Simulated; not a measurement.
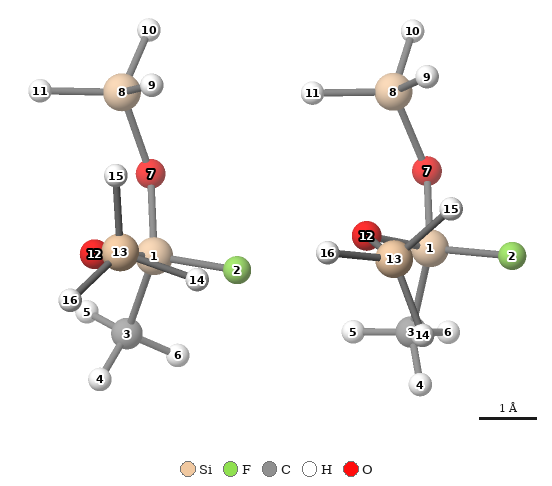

Two geometries of CH$_{9}$FO$_{2}$Si$_{3}$, drawn at one scale. One is the start of a relaxation, the other its converged end. A ball-and-stick model, seen from a free direction.

Level of theory: RKS r2SCAN-D4/STO-3G. Settings: no spin polarisation; force threshold 0.02 eV/Å; at most 40 steps.

> Which one is relaxed?

The right one is the relaxed one. The run prepares the start of a later molecular dynamics calculation, from a guessed geometry. H14 moves most after the best rigid fit: 1.35 Å. Largest moves by element: H 1.35 Å, O 0.34 Å, F 0.33 Å, C 0.19 Å, Si 0.15 Å. Some distances before and after: Si1–F2 1.590 → 1.637 Å, O12–Si13 1.680 → 1.700 Å, C3–H4 1.110 → 1.095 Å, Si1–O12 1.679 → 1.689 Å. Among the angles between lasting bonds that change: Si1–O7–Si8 125.0° → 116.3°, Si1–O12–Si13 125.0° → 117.0°, C3–Si1–O12 109.5° → 114.1°. Among other motions, groups turn about Si1–C3 by about 40°, O12–Si13 by about 30°, Si1–O12 by about 25°. Over 21 accepted moves (23 points after the start) the energy falls by 5.44 kcal/mol. Largest force component: 1.7 eV/Å at the start, 0.0078 eV/Å at the end. The line search rejected the trial steps at points 10, 16 of the run, counted from 0. Cost: 3.7 min on 1 thread of Arm Neoverse V1, with other jobs on the host, peak memory 0.2 GiB.

Limits of the set-up: STO-3G is a minimal basis, so the numbers are rough.
